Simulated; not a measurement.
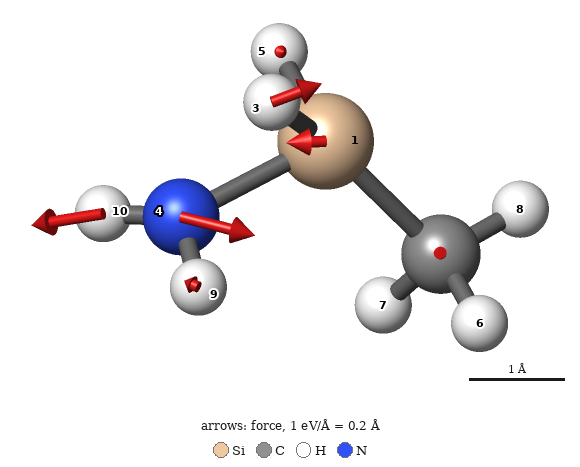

Starting geometry of CH7NSi (started from a transition state, displaced along its imaginary mode) with the computed forces as red arrows. The picture is a ball-and-stick view, seen at a tilt.

Method: RKS PBE0-D4/def2-TZVP.

Input
```yaml
crystal:
  periodic: [false, false, false]
  atoms:
    - {symbol: Si, position_ang: [-0.691720, 0.069626, 0.293717]}
    - {symbol: C, position_ang: [0.885658, 1.100454, 0.593796]}
    - {symbol: H, position_ang: [-1.407023, -1.279631, 0.678054]}
    - {symbol: N, position_ang: [-0.434175, -1.348884, -0.788857]}
    - {symbol: H, position_ang: [-1.605225, 0.953558, -0.525455]}
    - {symbol: H, position_ang: [1.616013, 0.539444, 1.180424]}
    - {symbol: H, position_ang: [1.308042, 1.280813, -0.407907]}
    - {symbol: H, position_ang: [0.735498, 2.071995, 1.074513]}
    - {symbol: H, position_ang: [0.243320, -2.003985, -0.402535]}
    - {symbol: H, position_ang: [-0.650389, -1.383490, -1.695850]}
basis:
  gaussian: {orbitals: def2-TZVP}
hamiltonian: {xc: pbe0, dispersion: d4}
relax: {f_tol: 0.005, max_steps: 200}
```

Launched with:
```bash
dft run in.yaml --threads 2 --pin off --events-out ev --progress --plain --max-ram 4352MiB
```

Is this structure relaxed? If not, where do the atoms go?

Answer. It isn't relaxed: the largest force vector, on H10, is 4.37 eV/Å. The final displacements follow the starting forces only in part (cosine between the two patterns 0.30). The atom that moves furthest after the best rigid fit is H3 (1.01 Å). By element the largest moves are H 1.01 Å, N 0.36 Å, Si 0.25 Å, C 0.14 Å. Among the contacts that change: Si1–N4 1.803 → 1.724 Å, Si1–H3 1.575 → 1.497 Å, N4–H10 0.933 → 1.007 Å, Si1–C2 1.908 → 1.864 Å. Bond angles that change, for instance: H3–Si1–N4 62.4° → 114.7°, C2–Si1–H3 143.1° → 107.9°, H9–N4–H10 119.9° → 110.3°. The energy falls by 2.456 eV in 12 accepted moves (13 points after the start). The largest force component goes from 4.3 to 0.001 eV/Å. The line search rejected the trial step at point 8 of the run, counted from 0.

Time and hardware: the PBE0-D4/def2-TZVP run behind this (10 atoms in its input) took 20 s (wall time) on 2 threads (processor not recorded). The program was a development build.
